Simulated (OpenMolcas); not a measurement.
# A workflow on CH6AlOSi (SMILES [CH3][Al][O][SiH3])

We compute a series of 13 runs (ROHF/ANO-RCC-MB, CASSCF(5,5)/ANO-RCC-VDZ, CASPT2[IPEA 0](5,5)/ANO-RCC-VDZ, MC-PDFT[ftBLYP](5,5)/ANO-RCC-VDZ, MC-PDFT[ftrevPBE](5,5)/ANO-RCC-VDZ, CASPT2(5,5)/ANO-RCC-VDZ, CASPT2[IPEA 0.1](5,5)/ANO-RCC-VDZ) of CH6AlOSi. 

The results are computed with OpenMolcas 26.06.

### Step 1. Starting point

The species is CH6AlOSi (10 atoms), meant as a doublet with charge 0. SMILES: `[CH3][Al][O][SiH3]`. The shape is that of a PBE0-D4/def2-TZVP optimisation. This is one conformer, not always the lowest.

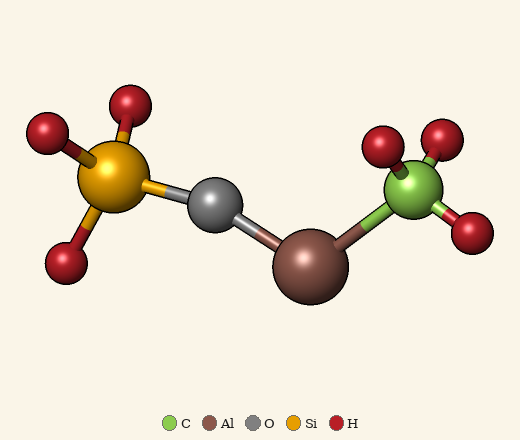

Viewed from a chosen angle; carbon green, aluminium brown, oxygen grey, silicon amber, hydrogen red.

### Step 2. The energy at ROHF/ANO-RCC-MB (DKH2) (run 1)

File mol.xyz:

```xyz
10

C      0.243800     1.981800    -1.341400
Al     1.086500     0.300600    -0.766100
O      0.194200    -0.660700     0.309100
Si    -0.287900    -1.859400     1.294000
H     -0.701000     1.751800    -1.844500
H      0.014800     2.586100    -0.457700
H      0.869800     2.566000    -2.016900
H      0.686800    -2.984600     1.283800
H     -1.611000    -2.377800     0.854700
H     -0.413000    -1.355000     2.687900
```

File step1.input:

```
* CH6AlOSi Hartree-Fock
&gateway
coord = mol.xyz
basis = ANO-RCC-MB
group = NoSym
&seward
&scf
uhf
spin = 2
prorbitals = 1 1
&rasscf
fileorb = $Project.UnaOrb
spin = 2
nactel = 1 0 0
inactive = 23
ras2 = 1
outorbitals = Canonical
orblisting = NoCore
```

The run is started by

```
$ export MOLCAS_MEM=1860
$ pymolcas step1.input > step1.log
```

The program printed, shortened:

```text
--- Start Module: gateway ---
[...]
--- Stop Module: gateway /rc=_RC_ALL_IS_WELL_ ---
[...]
      Basis functions           34
[...]
--- Start Module: scf ---
[...]
       Convergence after  12 Iterations
[...]
::    Total SCF energy                               -648.0196784828
[...]
      Total spin, S                                     0.5029697808
[...]
--- Stop Module: scf /rc=_RC_ALL_IS_WELL_ ---
[...]
--- Start Module: rasscf ---
[...]
      Number of active orbitals                  1
[...]
      Spin quantum number                      0.5
[...]
      Active orbitals                            1
[...]
      Number of CSFs                             1
[...]
      Number of root(s) required                 1
[...]
      Convergence after  8 iterations
[...]
      printout of CI-coefficients larger than  0.05 for root  1
      energy=    -648.018735
      conf/sym  1     Coeff  Weight
             1  u   1.00000 1.00000
      Natural orbitals and occupation numbers for root  1
      sym 1:   1.000000
      ************************************************************************************************************************
      *                                                    Final results                                                     *
[...]
::    RASSCF root number  1 Total energy:   -648.01873490
[...]
      Total electronic charge=   47.000000
      Total            charge=   -0.000000
[...]
      Dipole Moment (debye):
      Origin of the operator (angstrom)=    0.2936   -0.3428    0.0549
                   X=  1.0393E+00               Y= -9.8156E-02               Z= -5.0607E-01           Total=  1.1601E+00
      Quadrupole Moment (debye*angstrom):
[...]
--- Stop Module: rasscf /rc=_RC_ALL_IS_WELL_ ---
[...]
```

Wall time 6.9 s (1 thread of Intel Xeon Platinum 8259CL at 2.50GHz (Skylake/Cascade Lake), shared host); peak memory 0.38 GiB.

### Step 3. The excited states at CASSCF(5,5)/ANO-RCC-VDZ (DKH2, 3 states averaged) (run 2)

mol.xyz is that of step 2.

File step2.inp:

```
&GATEWAY
  COORD=mol.xyz
  BASIS=ANO-RCC-MB
  GROUP=NoSym

&SEWARD

&RASSCF
  FILEORB=$CurrDir/step1.RasOrb
  ALTER=3
  1 15 22
  1 20 23
  1 25 31
  SPIN=2
  NACTEL=5 0 0
  INACTIVE=21
  RAS2=5
  CIROOT=3 3 1
  ORBLISTING=Nothing
>>> COPY $Project.RunFile RUNFIL1
>>> COPY $Project.RasOrb INPORB

&GATEWAY
  COORD=mol.xyz
  BASIS=ANO-RCC-VDZ
  GROUP=NoSym

&SEWARD
>>> COPY $Project.RunFile RUNFIL2

&EXPBAS

&RASSCF
  FILEORB=$Project.ExpOrb
  SPIN=2
  NACTEL=5 0 0
  INACTIVE=21
  RAS2=5
  CIROOT=3 3 1
  ORBLISTING=NoCore
```

The run is started by

```
$ export MOLCAS_MEM=1860
$ pymolcas step2.inp > step2.log
```

The program printed, shortened:

```text
[...]
      Basis functions           34
[...]
      Number of active orbitals                  5
[...]
      Spin quantum number                      0.5
[...]
      Active orbitals                            5
[...]
      Number of CSFs                            75
[...]
      Number of root(s) required                 3
[...]
      Convergence after 66 iterations
[...]
      printout of CI-coefficients larger than  0.05 for root  1
      energy=    -648.036316
      conf/sym  11111     Coeff  Weight
             1  22u00  -0.97736 0.95523
             2  2u200  -0.07303 0.00533
             4  220u0   0.06220 0.00387
             6  2udu0  -0.06831 0.00467
            16  2uud0   0.06052 0.00366
            19  u2u0d  -0.05900 0.00348
[...]
      Natural orbitals and occupation numbers for root  1
      sym 1:   1.975133   1.980023   1.001436   0.019270   0.024139
      Natural orbitals and occupation numbers for root  2
      sym 1:   1.968479   1.981359   0.038276   0.998947   0.012940
      Natural orbitals and occupation numbers for root  3
      sym 1:   1.987744   1.007288   1.879968   0.113410   0.011590
      ************************************************************************************************************************
      *                                                    Final results                                                     *
[...]
::    RASSCF root number  1 Total energy:   -648.03631611
::    RASSCF root number  2 Total energy:   -647.91953150
::    RASSCF root number  3 Total energy:   -647.83802120
[...]
      Basis functions           56
[...]
      Convergence after 38 iterations
[...]
      Natural orbitals and occupation numbers for root  1
      sym 1:   1.979519   1.988491   1.001806   0.012366   0.017819
      Natural orbitals and occupation numbers for root  2
      sym 1:   1.961250   1.988841   0.045582   0.998207   0.006120
      Natural orbitals and occupation numbers for root  3
      sym 1:   1.983781   1.015811   1.896608   0.094325   0.009475
      ************************************************************************************************************************
      *                                                    Final results                                                     *
[...]
::    RASSCF root number  1 Total energy:   -648.20111116
::    RASSCF root number  2 Total energy:   -648.08454488
::    RASSCF root number  3 Total energy:   -647.98687041
[...]
```

Run time: 23 s. Hardware: 1 thread of Intel Xeon Platinum 8259CL at 2.50GHz (Skylake/Cascade Lake), shared host; peak memory 0.39 GiB.

The roots found:

```csv
excited state,energy (eV)
1,3.172
2,5.830
```

Run 3 isn't shown in full; the table further down has it.

### Step 4. The vertical excitations at MC-PDFT[ftBLYP](5,5)/ANO-RCC-VDZ (DKH2, hybrid share 0.25, 3 states averaged) (run 4)

mol.xyz is that of step 3.

File step4.inp:

```
>>> EXPORT MOLCAS_PRINT=2

&GATEWAY
  Coord = mol.xyz
  Basis = ANO-RCC-VDZ
  Group = NoSym

&SEWARD

&RASSCF
  FileOrb = $CurrDir/step2.RasOrb
  Spin = 2
  Nactel = 5 0 0
  Inactive = 21
  Ras2 = 5
  CIRoot = 3 3 1
  OrbListing = NoCore

&MCPDFT
  KSDFT = FT:BLYP
  Lambda = 0.25
```

The run is started by

```
$ export MOLCAS_MEM=1860
$ pymolcas step4.inp > step4.log
```

The program printed, shortened:

```text
--- Start Module: gateway ---
[...]
--- Stop Module: gateway /rc=_RC_ALL_IS_WELL_ ---
[...]
      Basis functions           56
[...]
--- Start Module: rasscf ---
[...]
      Number of active orbitals                  5
[...]
      Spin quantum number                      0.5
[...]
      Active orbitals                            5
[...]
      Number of CSFs                            75
[...]
      Number of root(s) required                 3
[...]
      Convergence after  4 iterations
[...]
      printout of CI-coefficients larger than  0.05 for root  1
      energy=    -648.201111
      conf/sym  11111     Coeff  Weight
             1  22u00  -0.98401 0.96828
             5  2200u  -0.06669 0.00445
             6  2udu0  -0.07211 0.00520
            19  u2u0d  -0.05690 0.00324
            41  02u02  -0.06717 0.00451
[...]
      Natural orbitals and occupation numbers for root  1
      sym 1:   1.979519   1.988491   1.001806   0.012365   0.017820
      Natural orbitals and occupation numbers for root  2
      sym 1:   1.961249   1.988842   0.045582   0.998207   0.006120
      Natural orbitals and occupation numbers for root  3
      sym 1:   1.983781   1.015811   1.896609   0.094325   0.009475
      ************************************************************************************************************************
      *                                                    Final results                                                     *
[...]
::    RASSCF root number  1 Total energy:   -648.20111118
::    RASSCF root number  2 Total energy:   -648.08454485
::    RASSCF root number  3 Total energy:   -647.98687042
[...]
      Total electronic charge=   47.000000
      Total            charge=   -0.000000
[...]
      Dipole Moment (debye):
      Origin of the operator (angstrom)=    0.2936   -0.3428    0.0549
                   X= -5.2028E+00               Y= -3.2370E+00               Z=  4.8542E+00           Total=  7.8173E+00
      Quadrupole Moment (debye*angstrom):
[...]
--- Stop Module: rasscf /rc=_RC_ALL_IS_WELL_ ---
[...]
--- Start Module: mcpdft ---
[...]
::    MCPDFT root number  1 Total energy:   -649.61760385
::    MCPDFT root number  2 Total energy:   -649.51259971
::    MCPDFT root number  3 Total energy:   -649.39508619
--- Stop Module: mcpdft /rc=_RC_ALL_IS_WELL_ ---
[...]
```

Wall time 11 s (1 thread of Intel Xeon Platinum 8259CL at 2.50GHz (Skylake/Cascade Lake), shared host); peak memory 0.39 GiB.

The roots found:

```csv
excited state,energy (eV)
1,2.857
2,6.055
```

Runs 5 to 12 aren't shown in full; the table further down has their settings and results.

(Part 1 of 2 ends here.)
